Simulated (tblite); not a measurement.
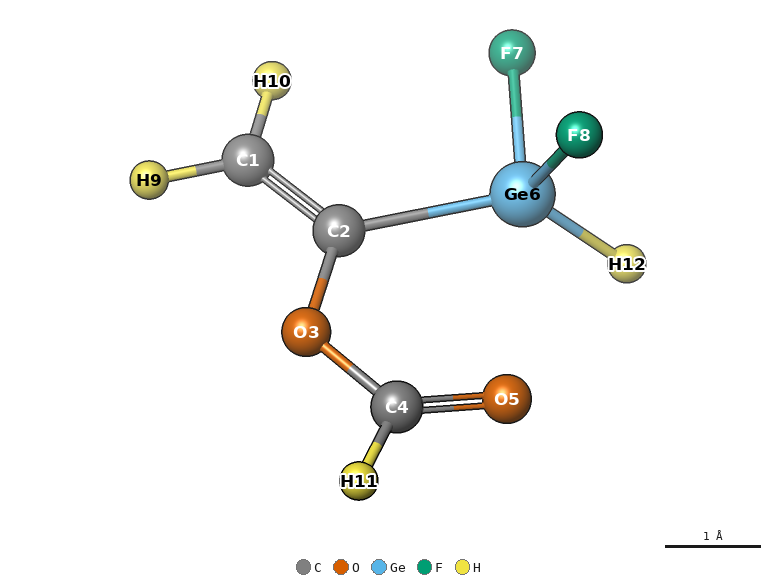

Orthographic view. Distant atoms are faded towards the background colour. Computed geometry: GFN2-xTB optimisation. A GFN2-xTB frequency run at this geometry shows a minimum.

Write a Z-matrix (Å, degrees) in the order of the atom numbers, with these reference atoms: 2 to 1; 3 to 2, 1; 4 to 3, 2, 1; 5 to 4, 3, 2; 6 to 2, 1, 3; 7 to 6, 2, 1; 8 to 6, 7, 2; 9 to 1, 2, 3; 10 to 1, 9, 2; 11 to 4, 5, 3; 12 to 6, 8, 7.

```
C  
C    1   1.324
O    2   1.385   1   118.9
C    3   1.309   2   117.9   1   174.1
O    4   1.204   3   125.9   2    -2.8
Ge   2   1.994   1   123.2   3  -177.3
F    6   1.759   2    99.8   1     3.1
F    6   1.736   7    99.8   2  -109.6
H    1   1.078   2   121.9   3    -0.5
H    1   1.076   9   118.5   2  -179.7
H    4   1.099   5   123.5   3   179.2
H    6   1.491   8   108.7   7   107.3
```

The GFN2-xTB harmonic vibrations run behind this (12 atoms in its input) took 0.57 s on one thread of Arm Neoverse N1, with a peak memory of 0.18 GiB. The host was shared, so the time is rough.
